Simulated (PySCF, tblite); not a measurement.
**C5H11BrGeSi: geometry, infrared bands and NMR shifts**

Wanted: the infrared bands and NMR shifts of C5H11BrGeSi (`C=C[SiH2][Ge@H]([Br])[C](=C)C`), by calculation.

Programs: tblite 0.8.0 and PySCF 2.14.0, with density-fitted response routines of our own. Each step states its level of theory. These are calculated values for one molecule in the gas phase, unless marked as measured. Atoms count from 0, in the outputs and in this text.

### 1 The starting structure

19 atoms, charge 0, multiplicity 1; geometry from: force field or distance geometry start.

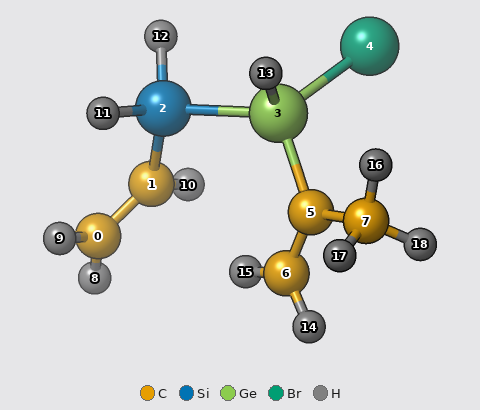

As it starts; carbon amber, silicon blue, germanium green, bromine teal, hydrogen grey, atoms numbered.

### 2 Relaxing the molecule with GFN2-xTB

The job: settings as JSON, then the geometry in Å.

```
{"job": {"kind": "relax", "xc": "GFN2-xTB", "basis": "xTB"}, "charge": 0, "multiplicity": 1}
C      3.041400     0.982700    -0.493500
C      2.338200    -0.085700    -0.886500
Si     1.598800    -1.276600     0.323500
Ge    -0.706500    -1.357800     0.186900
Br    -1.435400    -2.921500    -1.381200
C     -1.530900     0.342900    -0.064700
C     -0.899300     1.396500    -0.587300
C     -2.947000     0.492600     0.357200
H      3.446000     1.623800    -1.263900
H      3.192400     1.235300     0.557100
H      2.216700    -0.279800    -1.939400
H      2.003700    -0.902800     1.689700
H      2.075600    -2.621800    -0.015900
H     -1.179100    -1.845300     1.606800
H     -1.477600     2.317000    -0.675800
H      0.130700     1.372100    -0.896700
H     -3.266300    -0.452100     0.841100
H     -2.979800     1.269800     1.133500
H     -3.631200     0.719800    -0.483200
```

Run with:

```
> OMP_NUM_THREADS=1 python probes_run.py task.json out
```

The driver reads the jobs from task.json and runs them one after another.

Log:

```text
step      E/eV     max force
  0    -653.63264    1.447
  1    -653.70583    0.893
  2    -653.75978    0.489
  3    -653.79793    0.433
  4    -653.84271    0.487
  5    -653.87034    0.401
  6    -653.88975    0.438
  7    -653.90557    0.454
  8    -653.91862    0.368
  9    -653.92803    0.233
 10    -653.93499    0.178
 11    -653.94091    0.211
 12    -653.94556    0.190
 13    -653.94910    0.137
 14    -653.95151    0.094
 15    -653.95327    0.117
 16    -653.95469    0.113
 17    -653.95581    0.102
 18    -653.95669    0.080
 19    -653.95746    0.077
 20    -653.95816    0.071
 21    -653.95882    0.075
 22    -653.95954    0.078
 23    -653.96039    0.104
 24    -653.96133    0.117
 25    -653.96223    0.107
 26    -653.96303    0.077
 27    -653.96377    0.080
 28    -653.96451    0.082
 29    -653.96519    0.097
 30    -653.96571    0.086
 31    -653.96609    0.048
 32    -653.96638    0.045
 33    -653.96663    0.048
 34    -653.96690    0.071
 35    -653.96720    0.071
 36    -653.96747    0.045
 37    -653.96767    0.035
 38    -653.96782    0.026
 39    -653.96794    0.030
 40    -653.96805    0.024
 41    -653.96813    0.021
 42    -653.96820    0.021
 43    -653.96826    0.022
 44    -653.96835    0.024
 45    -653.96845    0.026
 46    -653.96856    0.028
 47    -653.96869    0.034
 48    -653.96883    0.039
 49    -653.96897    0.033
 50    -653.96909    0.026
 51    -653.96920    0.021
 52    -653.96928    0.020
 53    -653.96936    0.023
 54    -653.96943    0.020
 55    -653.96948    0.022
 56    -653.96952    0.016
 57    -653.96956    0.014
 58    -653.96959    0.013
 59    -653.96963    0.020
 60    -653.96968    0.027
 61    -653.96975    0.026
 62    -653.96983    0.026
 63    -653.96990    0.020
 64    -653.96996    0.017
 65    -653.97001    0.019
 66    -653.97007    0.018
 67    -653.97014    0.019
 68    -653.97021    0.021
 69    -653.97028    0.030
 70    -653.97037    0.036
 71    -653.97049    0.038
 72    -653.97059    0.029
 73    -653.97065    0.019
 74    -653.97070    0.019
 75    -653.97078    0.027
 76    -653.97092    0.040
 77    -653.97114    0.045
 78    -653.97140    0.037
 79    -653.97164    0.036
 80    -653.97185    0.036
 81    -653.97207    0.050
 82    -653.97230    0.047
 83    -653.97251    0.033
 84    -653.97270    0.031
 85    -653.97291    0.037
 86    -653.97324    0.050
 87    -653.97374    0.068
 88    -653.97441    0.097
 89    -653.97487    0.096
 90    -653.97563    0.082
 91    -653.97625    0.059
 92    -653.97702    0.046
 93    -653.97734    0.051
 94    -653.97782    0.047
 95    -653.97822    0.060
 96    -653.97863    0.060
 97    -653.97923    0.074
 98    -653.98013    0.081
 99    -653.98175    0.142
100    -653.98348    0.110
101    -653.98565    0.107
102    -653.98489    0.242
103    -653.98771    0.065
104    -653.98829    0.064
105    -653.98998    0.108
106    -653.99110    0.100
107    -653.99256    0.083
108    -653.99419    0.094
109    -653.99665    0.084
110    -653.99863    0.134
111    -653.99782    0.203
112    -654.00100    0.082
113    -654.00150    0.055
114    -654.00205    0.051
115    -654.00260    0.065
116    -654.00299    0.068
117    -654.00376    0.067
118    -654.00481    0.076
119    -654.00576    0.070
120    -654.00660    0.086
121    -654.00733    0.059
122    -654.00787    0.072
123    -654.00839    0.049
124    -654.00897    0.059
125    -654.00964    0.064
126    -654.01031    0.071
127    -654.01133    0.077
128    -654.01241    0.060
129    -654.01309    0.054
130    -654.01366    0.112
131    -654.01413    0.066
132    -654.01460    0.039
133    -654.01483    0.053
134    -654.01514    0.051
135    -654.01547    0.056
136    -654.01603    0.062
137    -654.01700    0.063
138    -654.01818    0.070
139    -654.01921    0.064
140    -654.01990    0.040
141    -654.02036    0.042
142    -654.02083    0.050
143    -654.02129    0.042
144    -654.02177    0.047
145    -654.02230    0.053
146    -654.02293    0.062
147    -654.02352    0.073
148    -654.02395    0.052
149    -654.02429    0.047
150    -654.02466    0.042
151    -654.02503    0.033
152    -654.02527    0.029
153    -654.02540    0.020
154    -654.02551    0.028
155    -654.02564    0.023
156    -654.02574    0.020
157    -654.02579    0.020
158    -654.02584    0.020
159    -654.02590    0.017
160    -654.02596    0.022
161    -654.02602    0.021
162    -654.02605    0.015
163    -654.02608    0.011
164    -654.02611    0.013
165    -654.02613    0.011
166    -654.02615    0.011
167    -654.02617    0.012
168    -654.02620    0.015
169    -654.02624    0.018
170    -654.02626    0.015
171    -654.02628    0.011
172    -654.02630    0.010
```

Hardware: 1 thread of Arm Neoverse V1, shared host.

Along the way: (not every step is listed)

| step | energy from step 0 (eV) | largest force (eV/Å) |
| --- | --- | --- |
| 0 | 0.0000 | 1.4469 |
| 1 | -0.0732 | 0.8935 |
| 2 | -0.1271 | 0.4894 |
| 3 | -0.1653 | 0.4329 |
| 4 | -0.2101 | 0.4865 |
| 5 | -0.2377 | 0.4015 |
| 6 | -0.2571 | 0.4379 |
| 7 | -0.2729 | 0.4540 |
| 8 | -0.2860 | 0.3683 |
| 23 | -0.3277 | 0.1037 |
| 38 | -0.3352 | 0.0262 |
| 53 | -0.3367 | 0.0229 |
| 68 | -0.3376 | 0.0215 |
| 83 | -0.3399 | 0.0328 |
| 98 | -0.3475 | 0.0810 |
| 113 | -0.3689 | 0.0549 |
| 128 | -0.3798 | 0.0598 |
| 143 | -0.3886 | 0.0422 |
| 158 | -0.3932 | 0.0197 |
| 167 | -0.3935 | 0.0116 |
| 168 | -0.3936 | 0.0152 |
| 169 | -0.3936 | 0.0179 |
| 170 | -0.3936 | 0.0154 |
| 171 | -0.3936 | 0.0114 |
| 172 | -0.3937 | 0.0095 |

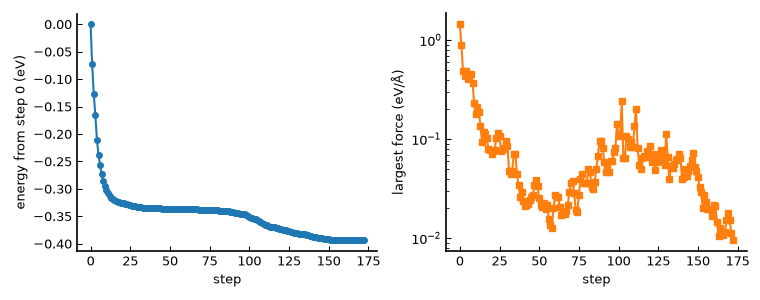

Energy and force, step by step.

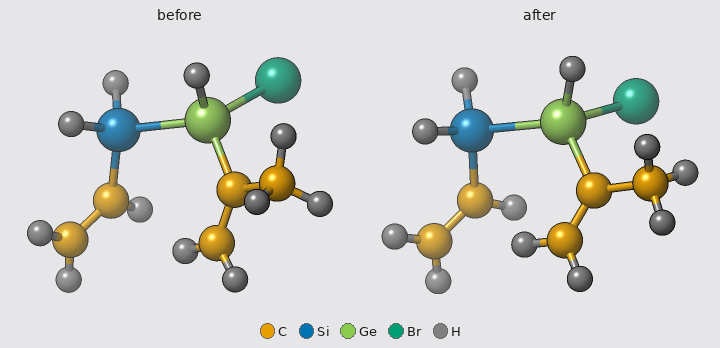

The geometry before (left) and after (right).

Distances of close pairs at the start and the end, largest changes first:

| bond | before (Å) | after (Å) | change (Å) |
| --- | --- | --- | --- |
| Ge3–C5 | 1.907 | 1.989 | +0.082 |
| Si2–Ge3 | 2.311 | 2.389 | +0.078 |
| C1–Si2 | 1.852 | 1.879 | +0.028 |
| Ge3–H13 | 1.574 | 1.548 | -0.026 |
| C7–H16 | 1.108 | 1.091 | -0.017 |
| C7–H18 | 1.107 | 1.092 | -0.016 |
| C0–C1 | 1.338 | 1.324 | -0.014 |
| C0–H9 | 1.091 | 1.079 | -0.013 |

The final coordinates are the input of the step that follows.

### 3 Infrared spectrum with GFN2-xTB

The job: settings as JSON, then the geometry in Å.

```
{"job": {"kind": "ir", "xc": "GFN2-xTB", "basis": "xTB"}, "charge": 0, "multiplicity": 1}
C      3.201065     0.845326    -0.834427
C      2.324770    -0.139868    -0.959445
Si     1.746370    -1.249115     0.443024
Ge    -0.640142    -1.288732     0.335299
Br    -1.305031    -2.500913    -1.540148
C     -1.614318     0.435043     0.147211
C     -0.928615     1.561882     0.033510
C     -3.107019     0.384355     0.124495
H      3.492740     1.470251    -1.664895
H      3.669546     1.072050     0.110187
H      1.886414    -0.318163    -1.936698
H      2.146570    -0.728747     1.750801
H      2.247570    -2.615218     0.261825
H     -1.407188    -2.088289     1.416089
H     -1.410194     2.522938    -0.075808
H      0.151843     1.573511     0.043779
H     -3.477515    -0.113064     1.022253
H     -3.539801     1.381534     0.066316
H     -3.446869    -0.195531    -0.735667
```

Log:

```text
mode    cm-1     km/mol
  1      13.6      1.30
  2      31.3      0.24
  3      46.2      0.22
  4      64.1      1.70
  5      69.1      0.20
  6      84.4      5.79
  7     126.3      3.11
  8     136.0      1.05
  9     232.6      9.53
 10     246.0      2.29
 11     274.9      7.51
 12     307.0     19.89
 13     339.5      1.49
 14     371.7     30.09
 15     417.2     12.80
 16     477.2     12.72
 17     523.6      3.33
 18     567.4     31.33
 19     603.0    503.68
 20     643.1    150.47
 21     670.2    153.00
 22     691.4     45.12
 23     716.2     68.48
 24     764.5    219.41
 25     899.8     26.08
 26     921.8     17.51
 27     955.2      5.87
 28    1002.2     13.28
 29    1005.1     15.33
 30    1021.3     14.97
 31    1036.2      1.57
 32    1179.8      3.40
 33    1266.9      2.06
 34    1396.3      9.54
 35    1416.3      3.01
 36    1418.7      0.31
 37    1470.3      9.02
 38    1474.8      4.38
 39    1659.9     64.63
 40    1676.6    513.67
 41    1683.9     13.97
 42    2228.5    212.59
 43    2251.8    353.22
 44    2976.2     22.58
 45    2989.5     20.58
 46    3006.8     28.85
 47    3014.9     42.82
 48    3051.7     27.93
 49    3072.0     67.14
 50    3077.1     25.07
 51    3100.3     31.55
```

Hardware: 1 thread of Arm Neoverse V1, shared host.

The strongest bands and the atoms that carry them (share of the mass-weighted mode):

| cm⁻¹ | km/mol | atoms |
| --- | --- | --- |
| 603 | 503.7 | H13 79 % |
| 643 | 150.5 | H13 75 % |
| 670 | 153.0 | H12 41 %, H11 31 % |
| 716 | 68.5 | C1 35 %, Si2 32 % |
| 764 | 219.4 | H11 42 %, H12 42 % |
| 1677 | 513.7 | H13 94 % |
| 2228 | 212.6 | H12 96 % |
| 2252 | 353.2 | H11 96 % |

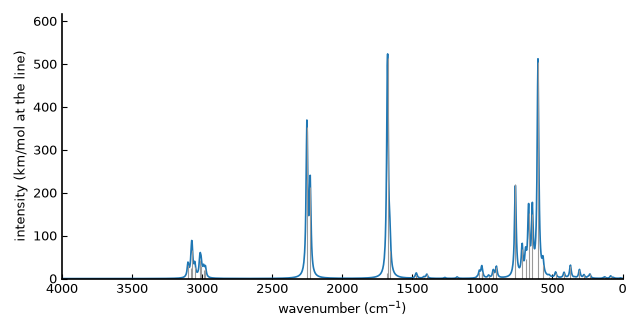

The infrared spectrum from these modes, unscaled. Lines are broadened to a width of 14 cm⁻¹ (Lorentzian).

### 4 Shielding tensors: PBE0/pcSseg-1

Settings changed since step 3:

```diff
@@ -1,2 +1,2 @@
-{"job": {"kind": "ir", "xc": "GFN2-xTB", "basis": "xTB"}, "charge": 0, "multiplicity": 1}
+{"job": {"kind": "nmr", "xc": "PBE0", "basis": "pcSseg-1"}, "charge": 0, "multiplicity": 1}
 C      3.201065     0.845326    -0.834427
```

With the program's defaults for keys left out, this is: GIAO PBE0/pcSseg-1 NMR shielding, non-relativistic, gas phase.

Log:

```text
coarse grid: 74256 points
cycle   1  E = -5136.2491437295  dE = -1.284e+00  |g| = 1.159e+00  |ddm| = 4.126e+00
cycle   2  E = -5136.1989274555  dE =  5.022e-02  |g| = 1.076e+00  |ddm| = 1.263e+00
cycle   3  E = -5136.3469650662  dE = -1.480e-01  |g| = 2.121e-01  |ddm| = 9.312e-01
cycle   4  E = -5136.3544577328  dE = -7.493e-03  |g| = 4.063e-02  |ddm| = 2.148e-01
cycle   5  E = -5136.3546635500  dE = -2.058e-04  |g| = 9.919e-03  |ddm| = 4.327e-02
cycle   6  E = -5136.3546850027  dE = -2.145e-05  |g| = 4.081e-03  |ddm| = 1.371e-02
cycle   7  E = -5136.3546888879  dE = -3.885e-06  |g| = 1.184e-03  |ddm| = 3.924e-03
final grid: 153176 points
cycle   8  E = -5136.3547018721  dE =  3.766e-07  |g| = 1.857e-03  |ddm| = 3.654e-03
cycle   9  E = -5136.3547003007  dE =  1.571e-06  |g| = 3.125e-03  |ddm| = 4.120e-03
cycle  10  E = -5136.3547027007  dE = -2.400e-06  |g| = 2.947e-04  |ddm| = 2.538e-03
cycle  11  E = -5136.3547027215  dE = -2.084e-08  |g| = 2.689e-05  |ddm| = 3.069e-04
cycle  12  E = -5136.3547027216  dE = -1.164e-10  |g| = 9.125e-06  |ddm| = 3.091e-05
converged SCF energy = -5136.3547027216

GIAO shielding tensors (ppm)
atom      isotropic    diamagn.    paramagn.     s11        s22        s33       span
  0 C       41.195     251.967    -210.772    -85.968     47.742    161.811    247.779
  1 C       50.558     262.241    -211.683    -68.617     39.859    180.433    249.050
  2 Si     413.395     880.881    -467.486    377.043    416.972    446.170     69.127
  3 Ge    1376.504    2757.684   -1381.181   1261.085   1419.636   1448.790    187.705
  4 Br    2766.192    3125.750    -359.558   2546.734   2859.933   2891.909    345.175
  5 C       25.989     268.026    -242.037    -83.083      8.326    152.723    235.806
  6 C       52.753     257.791    -205.038    -54.669     70.048    142.881    197.549
  7 C      159.910     245.745     -85.835    141.632    151.712    186.385     44.754
  8 H       25.106      28.608      -3.503     21.231     24.443     29.642      8.411
  9 H       25.322      30.181      -4.860     21.020     24.721     30.225      9.205
 10 H       25.015      32.899      -7.884     21.776     23.431     29.838      8.063
 11 H       27.192      29.770      -2.579     23.955     25.146     32.474      8.519
 12 H       27.068      28.062      -0.994     23.324     25.655     32.224      8.900
 13 H       25.686      29.699      -4.014     18.964     21.567     36.527     17.564
 14 H       25.702      32.699      -6.997     23.181     24.504     29.420      6.239
 15 H       26.048      36.531     -10.484     21.800     25.434     30.909      9.110
 16 H       29.601      28.571       1.030     25.119     28.490     35.193     10.073
 17 H       29.735      28.889       0.847     25.667     27.652     35.886     10.219
 18 H       28.956      28.799       0.158     23.094     30.892     32.883      9.790
```

Run time: 1.7 min. Hardware: 1 thread of Arm Neoverse V1, shared host; peak memory 1.2 GiB.

The references, computed at this level on geometries of the same kind, shield at (ppm): 1H TMS 31.72, 13C TMS 186.9, 29Si TMS 349.2, 73Ge GeMe4 1331, 79Br HBr 2622. Their shielding less the atom's gives the shift. The references are single molecules in the gas phase. Atoms listed in one row are averaged.

| atoms | environment | σ (ppm) | δ (ppm) |
| --- | --- | --- | --- |
| C5 | fully substituted alkene carbon | 26.0 | 160.9 |
| C0 | terminal =CH2 carbon | 41.2 | 145.7 |
| C1 | alkene CH | 50.6 | 136.4 |
| C6 | terminal =CH2 carbon | 52.8 | 134.2 |
| C7 | allylic methyl carbon | 159.9 | 27.0 |
| H10 | hydrogen on an alkene CH | 25.02 | 6.70 |
| H8 | hydrogen on a terminal =CH2 carbon | 25.11 | 6.61 |
| H9 | hydrogen on a terminal =CH2 carbon | 25.32 | 6.40 |
| H13 | hydrogen on a germanium bonded to C, Br, Si | 25.69 | 6.03 |
| H14 | hydrogen on a terminal =CH2 carbon | 25.70 | 6.02 |
| H15 | hydrogen on a terminal =CH2 carbon | 26.05 | 5.67 |
| H12 | hydrogen on a silicon bonded to C, Ge | 27.07 | 4.65 |
| H11 | hydrogen on a silicon bonded to C, Ge | 27.19 | 4.53 |
| H16, H17, H18 | hydrogen on an allylic methyl carbon | 29.43 | 2.29 |
| Si2 | silicon bonded to C, Ge, 2 H | 413.4 | -64.2 |
| Ge3 | germanium bonded to C, Br, Si, H | 1377 | -46 |
| Br4 | bromine bonded to Ge | 2766 | -144 |

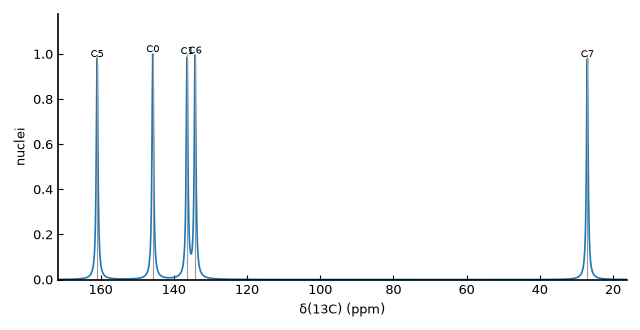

13C lines at the computed shifts, without couplings. Lines are broadened to a width of 0.54 ppm (Lorentzian).

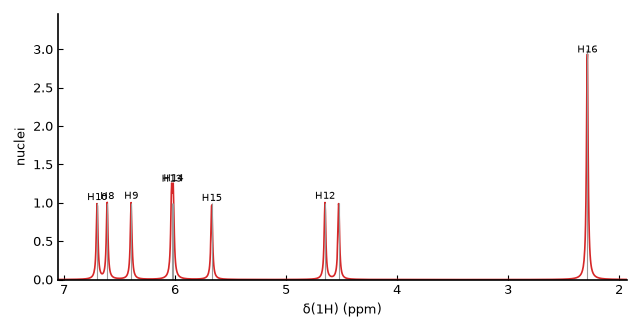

1H lines at the computed shifts, without couplings. Lines are broadened to a width of 0.02 ppm (Lorentzian).

The run also stored atomic charges by several schemes (e):

| atoms | Mulliken | IAO | Hirshfeld | ESP fit |
| --- | --- | --- | --- | --- |
| C0 | -0.15 | -0.27 | -0.07 | -0.30 |
| C1 | -0.49 | -0.41 | -0.13 | -0.30 |
| Si2 | 0.59 | 0.50 | 0.26 | 0.42 |
| Ge3 | 0.38 | 0.45 | 0.26 | -0.12 |
| Br4 | -0.38 | -0.30 | -0.17 | -0.18 |
| C5 | -0.68 | -0.18 | -0.07 | 0.32 |
| C6 | -0.06 | -0.31 | -0.11 | -0.57 |
| C7 | -0.17 | -0.42 | -0.12 | -0.55 |

Hirshfeld charges:

C0 -0.07; C1 -0.13; Si2 0.26; Ge3 0.26; Br4 -0.17; C5 -0.07; C6 -0.11; C7 -0.12; H8 0.05; H9 0.05; H10 0.05; H11 -0.07; H12 -0.07; H13 -0.07; H14 0.05; H15 0.03; H16 0.04; H17 0.05; H18 0.04

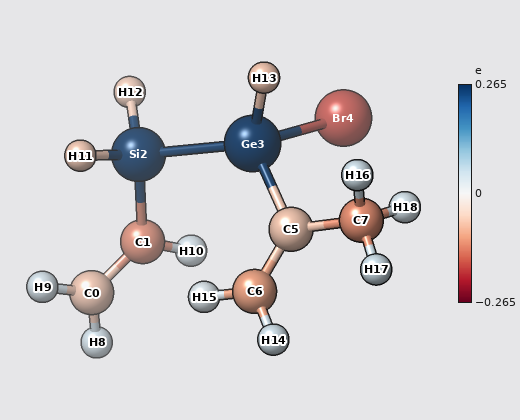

Hirshfeld charges, as colours on the atoms.

Mayer bond orders: C0–C1 1.99, C1–Si2 0.90, Si2–Ge3 0.85, Ge3–Br4 0.88, Ge3–C5 0.83, C5–C6 1.95, C5–C7 1.05.

Orbitals, density, ELF and potential are computed afterwards from the orbital file.

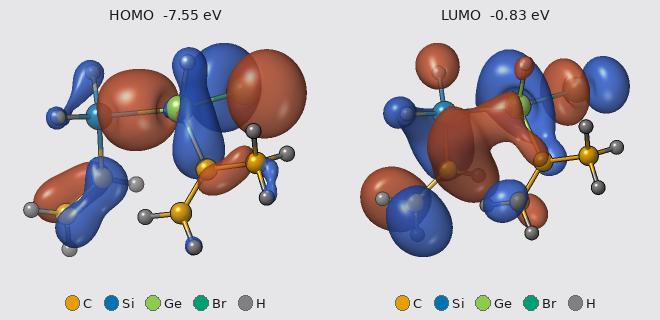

PBE0/pcSseg-1 orbitals near the gap, drawn at the value that encloses 70 % of each; the two colours are the two signs.

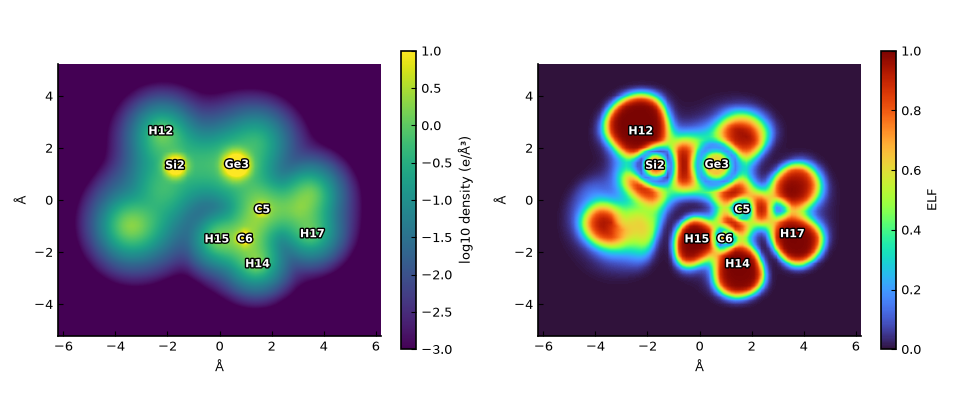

Density (left) and ELF (right) in a plane through or near 8 of the atoms.

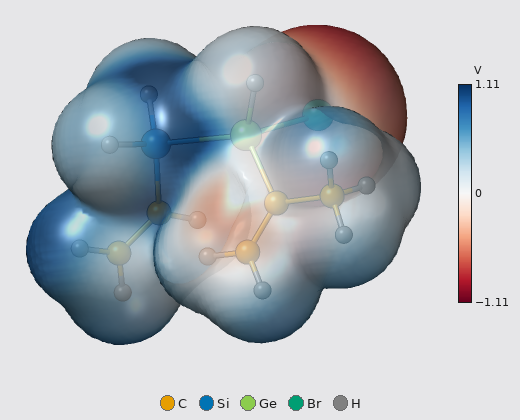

The potential that a unit positive charge feels on the 0.002 e/bohr³ surface, from -0.80 V near Br4 to 1.11 V near H11.

### 5 Outcome

```
                                                              quantity                                                     value
                             strongest single infrared mode (GFN2-xTB)                                     1677 cm⁻¹, 514 km/mol
                                          zero-point energy (GFN2-xTB)                                             83.9 kcal/mol
                                13C shifts against TMS (PBE0/pcSseg-1)                      160.9, 145.7, 136.4, 134.2, 27.0 ppm
1H shifts against TMS (PBE0/pcSseg-1, means over atoms taken as alike)  6.70, 6.61, 6.40, 6.03, 6.02, 5.67, 4.65, 4.53, 2.29 ppm
                               29Si shifts against TMS (PBE0/pcSseg-1)                                                 -64.2 ppm
                             73Ge shifts against GeMe4 (PBE0/pcSseg-1)                                                   -46 ppm
                               79Br shifts against HBr (PBE0/pcSseg-1)                                                  -144 ppm
                                 surface potential, least and greatest                                        -0.80 V and 1.11 V
```

What this shows: Over 172 steps the energy fell by 0.394 eV; of the close pairs, Ge3–C5 changed most, 1.907 to 1.989 Å. No mode is imaginary among the 51: a minimum at this level. The strongest single mode, at 1677 cm⁻¹, moves mainly H13. Unscaled tight-binding wavenumbers are off by several per cent, some by more. Its intensities can rank the bands wrongly. H10 (hydrogen on an alkene CH) lies farthest downfield among hydrogen, at 6.70 ppm; olefinic region. At PBE0/pcSseg-1: The largest span, 345 ppm, is at Br4, where the paramagnetic term is -360 ppm. At PBE0/pcSseg-1, counted by nearest atom on the grid, the HOMO lies on Br4 47 %; Ge3 10 %, the LUMO on C0, C1 about 16 % each; Ge3 13 %. Spin-orbit coupling is left out, which matters for shieldings and couplings at and beside the heavy atoms.
